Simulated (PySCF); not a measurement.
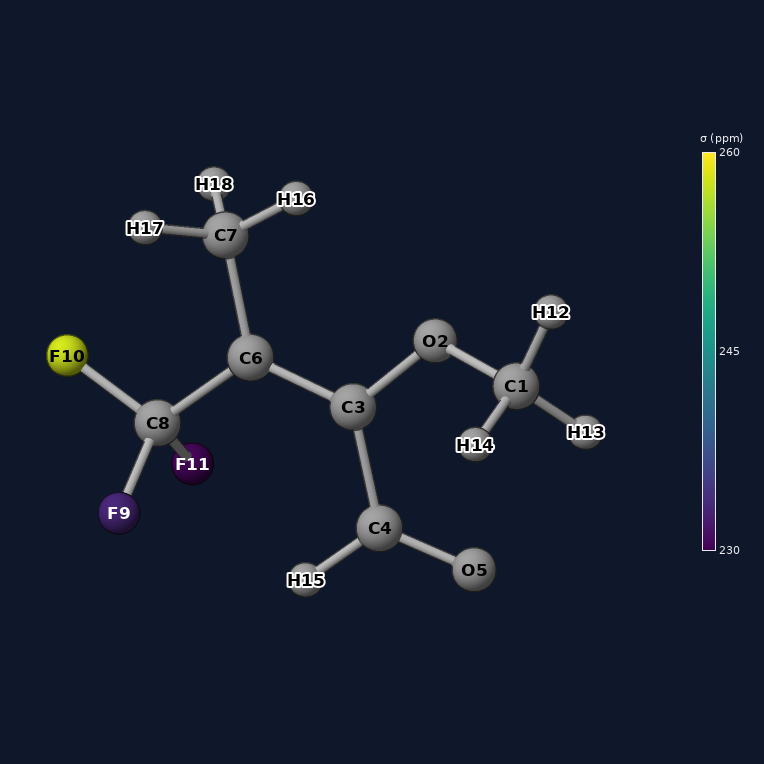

Atoms are coloured by their isotropic NMR shieldings (F only, the others grey). Computed geometry: PBE0-D3(BJ)/def2-SVP optimisation. No frequency run is at hand to confirm it as a minimum. Method: GIAO PBE0/pcSseg-1 NMR shielding, non-relativistic, IEF-PCM chloroform (PySCF 2.14.0).

Give the isotropic NMR shieldings of the F atoms atom by atom.

| atom | σ (ppm) |
| --- | --- |
| F9 | 233.4 |
| F10 | 257.7 |
| F11 | 230.6 |

Cost: the PBE0/pcSseg-1 NMR shielding run behind this (18 atoms in its input) needed 1.7 min of wall time on one thread (processor not recorded).
